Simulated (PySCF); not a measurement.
## Electronic structure of Cl₄Si···C₅H₅N···C₅H₅N (cis-Si(py)2Cl4) in real space

The calculation's input:

```
{"job": {"kind": "nmr", "xc": "PBE0", "basis": "pcSseg-1"}, "charge": 0, "multiplicity": 1}
Si    -1.467894    -0.055340    -1.478881
N     -1.375552    -0.035032     0.606198
C     -0.616675     0.838244     1.278544
C     -0.587872     0.877909     2.665558
C     -1.388341    -0.009827     3.378679
C     -2.185885    -0.905606     2.672587
C     -2.150294    -0.891656     1.284924
H     -0.045098     1.540438     0.670742
H      0.049342     1.606209     3.169150
H     -1.395784     0.001025     4.471078
H     -2.837895    -1.615564     3.183060
H     -2.749464    -1.571663     0.678363
Cl    -1.311884    -0.076604    -3.607747
N      0.616208     0.004157    -1.362252
C      1.309604    -0.814811    -0.562820
C      2.696624    -0.801674    -0.516917
C      3.387896     0.080714    -1.342254
C      2.660383     0.919137    -2.181650
C      1.273798     0.855320    -2.160991
H      0.720869    -1.517121     0.028450
H      3.218308    -1.486295     0.153367
H      4.480053     0.109690    -1.336347
H      3.153086     1.622210    -2.854316
H      0.650872     1.489065    -2.792964
Cl    -3.597687    -0.108289    -1.345927
Cl    -1.392975     2.131351    -1.355840
Cl    -1.266345    -2.231637    -1.321393
```

Launched as:

```sh
OMP_NUM_THREADS=2 python probes_run.py task.json out
```

Geometry: PBE0-D3(BJ)/def2-SVP.

The calculation used PySCF 2.14.0, PBE0/pcSseg-1, SCF density, gas phase, non-relativistic.

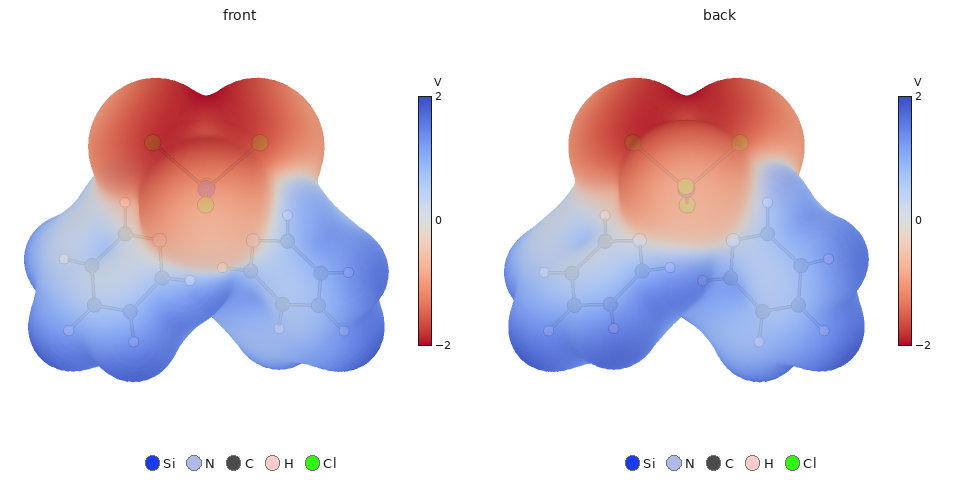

Figure 1. The electrostatic potential painted on the density surface at 0.002 e/bohr³, seen from the front and from behind; red is negative and blue positive.

### Where is the surface potential most negative and most positive?

The most negative region (about −1.9 V) lies over Cl13 and Cl25, the most positive (about +1.8 V) over H9, H10, H21 and H22.

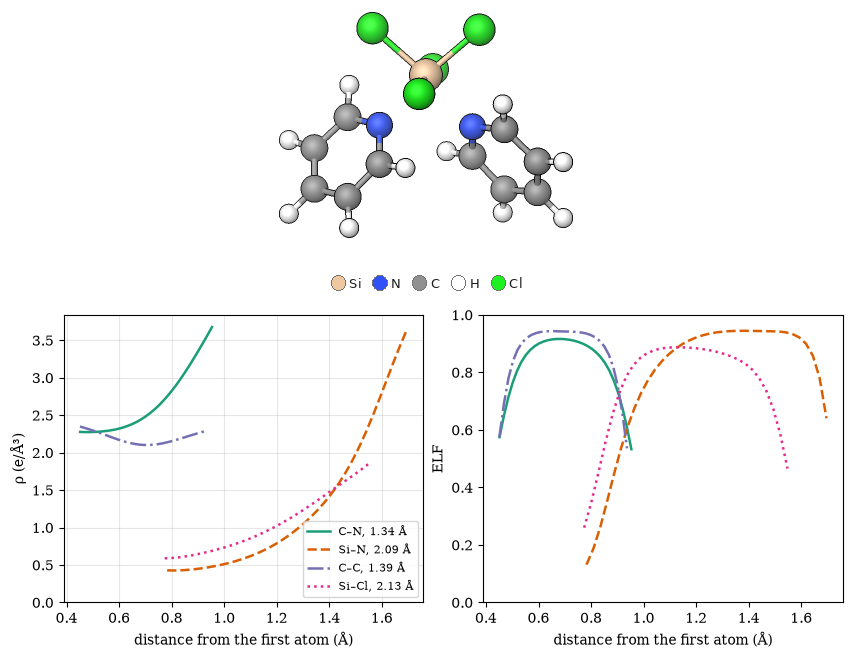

Figure 2. Electron density and ELF along straight lines between neighbouring atoms. The curves leave out the atomic cores. The structure is drawn too.

### What can be read from the curves?

C–N (1.34 Å): ρ is about 2.4 e/Å³ halfway; the ELF peaks at about 0.90 between the atoms, as expected for a covalent bond.
Si1···N2 (2.09 Å): the density falls to about 0.43 e/Å³ on the way; the ELF peaks at about 0.95 between the atoms.
C–C (1.39 Å): ρ at the midpoint is about 2.1 e/Å³; the ELF peaks at about 0.95 between the atoms (a covalent bond).
Si–Cl (2.13 Å): ρ at the midpoint is about 0.81 e/Å³; the ELF peaks at about 0.90 between the atoms (a polar covalent bond).

Run time: the PBE0/pcSseg-1 NMR shielding run behind this (27 atoms in its input) took 3.7 min of wall time on 2 threads of Intel Xeon Platinum 8488C, with a peak memory of 3.2 GiB. The host was shared with other jobs, which can slow a run.
